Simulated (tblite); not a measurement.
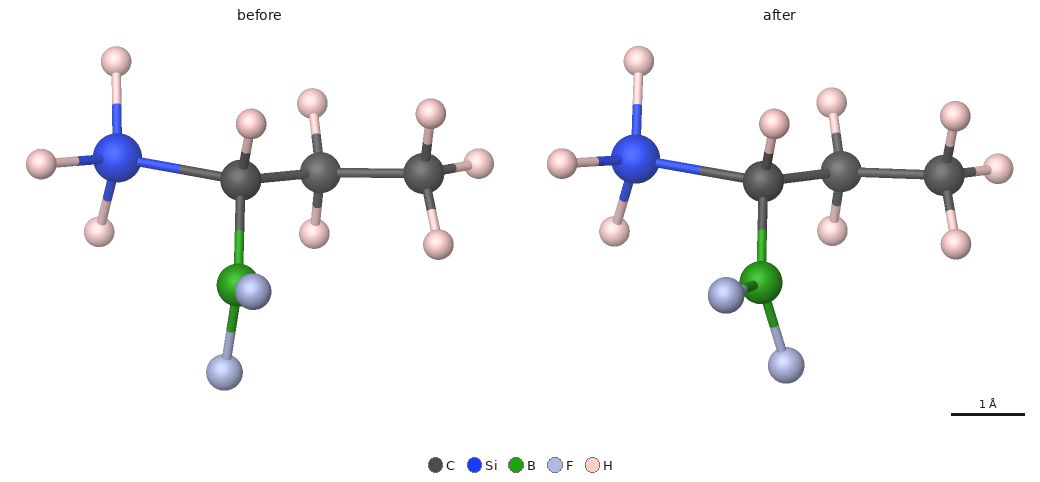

The structure of C3H9BF2Si before (left) and after (right) a relaxation, at one scale.

A ball-and-stick model, seen from a free direction.

All numbers below come from GFN2-xTB geometry optimisation, gas phase (tblite). 

Q: Summarise the run.

A: The largest move after the best rigid fit is that of an F atom, 0.68 Å. By element the largest moves are F 0.68 Å, H 0.10 Å, C 0.06 Å, Si 0.05 Å, B 0.05 Å. Among the contacts that change: B–F 1.453 → 1.325 Å, B–C 1.605 → 1.555 Å, C–Si 1.882 → 1.927 Å, C–H 1.121 → 1.092 Å. Bond angles that change, for instance: F–B–F 120.0° → 113.1°, C–Si–H 109.4° → 105.7°, C–B–F 119.4° → 122.8°. Among other motions, groups turn about B–C by about 30°. Over 54 geometry steps the energy falls by 16.4 kcal/mol.

Cost: the GFN2-xTB geometry optimisation behind this (16 atoms in its input) took 0.31 s of wall time on one thread of Arm Neoverse V2, with a peak memory of 0.18 GiB. The host was shared, so the time is rough.
